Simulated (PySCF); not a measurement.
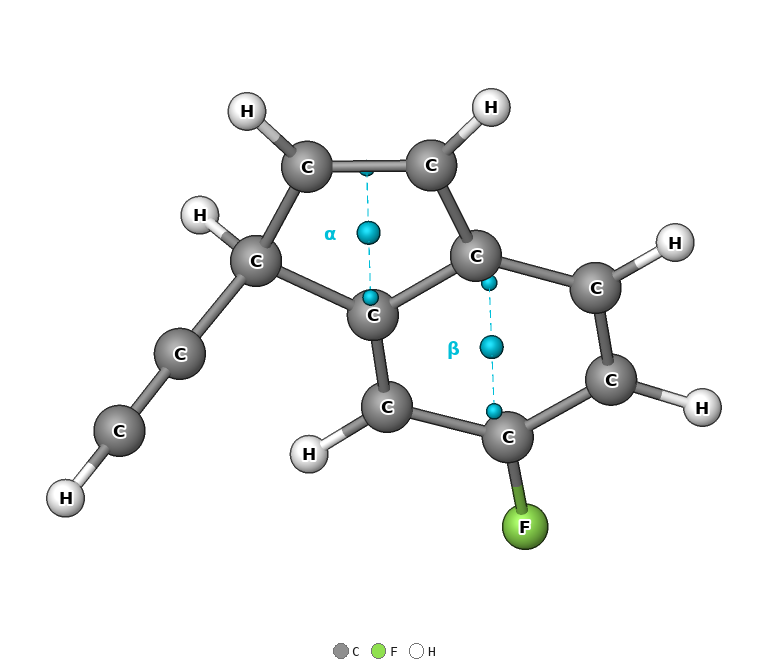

The small points mark where nucleus-independent chemical shifts (NICS) were computed: at the centre of each lettered ring and 1 Å above and below it. The geometry was computed by an optimisation with GFN2-xTB. No frequency run is at hand to confirm it as a minimum. Level of theory: GIAO PBE0/pcSseg-1 NMR shielding, non-relativistic, gas phase (PySCF 2.14.0).

Give NICS(0), NICS(1) and the out-of-plane component NICS(1)zz for each ring (means of the two sides).

```csv
ring,members,NICS(0),NICS(1),NICS(1)zz
α,C5,−0.3,−3.7,−3.7
β,C6,−9.9,−11.1,−26.5
```

Values in ppm.

What do the values say about the ring currents?

Ring α: weak, as in a non-aromatic ring. Ring β: diatropic, as in an aromatic ring. NICS is one index among several.

Run time: the PBE0/pcSseg-1 NMR shielding run behind this (19 atoms in its input) took 61 s (wall time) on one thread of Arm Neoverse V1, with a peak memory of 1.1 GiB. The host was shared, so the time is rough.
